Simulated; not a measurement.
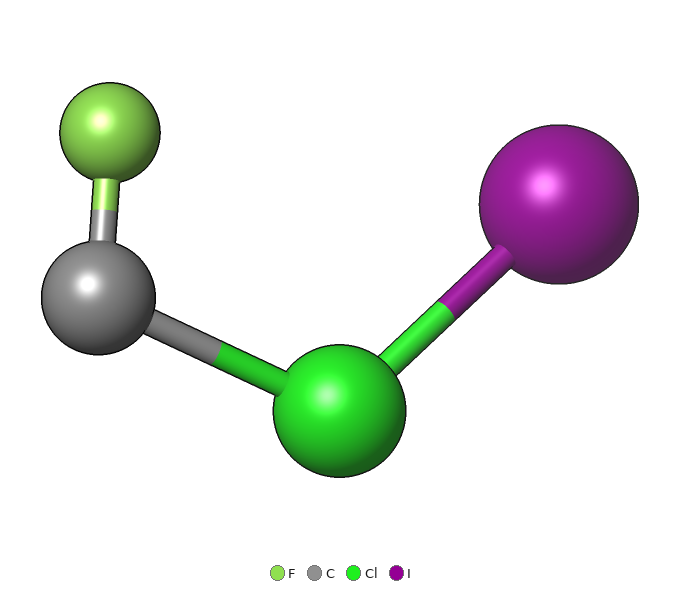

The species has charge +1 and is a spin singlet. The geometry was computed by an optimisation with PBE0-D4/def2-TZVP. No frequency run is at hand to confirm it as a minimum. Properties computed with RKS PBE0-D4/def2-TZVPP, core potentials on I.

What is the HOMO energy (Kohn–Sham orbital)?

−13.46 eV.

Give the HOMO–LUMO gap at this level.

3.96 eV.

The PBE0-D4/def2-TZVPP run behind this (4 atoms in its input) took 2.9 s (wall time) on 2 threads of Arm Neoverse V1. The host was shared, so the time is rough. The program was a development build.
